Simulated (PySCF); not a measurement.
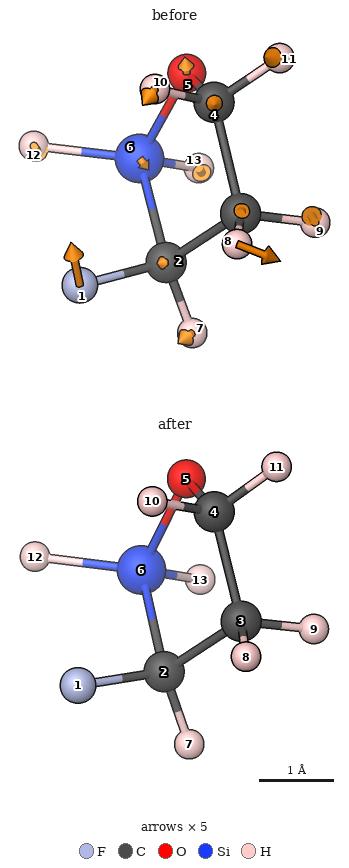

The structure of C$_{3}$H$_{7}$FOSi before (top) and after (bottom) a relaxation, at one scale. The orange arrows give the displacements, magnified 5 times.

A ball-and-stick model, seen from a free direction.

The start comes from GFN2-xTB. Its atoms were then displaced at random by about 0.01 Å.

Theory: PySCF, PBE0-D3(BJ)/def2-SVP geometry optimisation, gas phase. 

Q: Summarise the run.

A: Over 7 geometry steps the energy falls by 0.268 eV. The atom that moves furthest after the best rigid fit is F1 (0.15 Å). By element the largest moves are F 0.15 Å, H 0.14 Å, C 0.06 Å, O 0.06 Å, Si 0.04 Å. Near-neighbour distances that change, for instance: O5–Si6 1.619 → 1.680 Å, Si6–H13 1.439 → 1.492 Å, C3–H8 1.058 → 1.102 Å, C4–O5 1.375 → 1.416 Å. Bond angles that change, for instance: H12–Si6–H13 117.0° → 110.1°, H8–C3–H9 111.6° → 107.8°, F1–C2–H7 104.6° → 108.3°.

The PBE0-D3(BJ)/def2-SVP geometry optimisation behind this (13 atoms in its input) took 52 s on one thread of Arm Neoverse V1, with a peak memory of 0.49 GiB. The host was shared, so the time is rough.
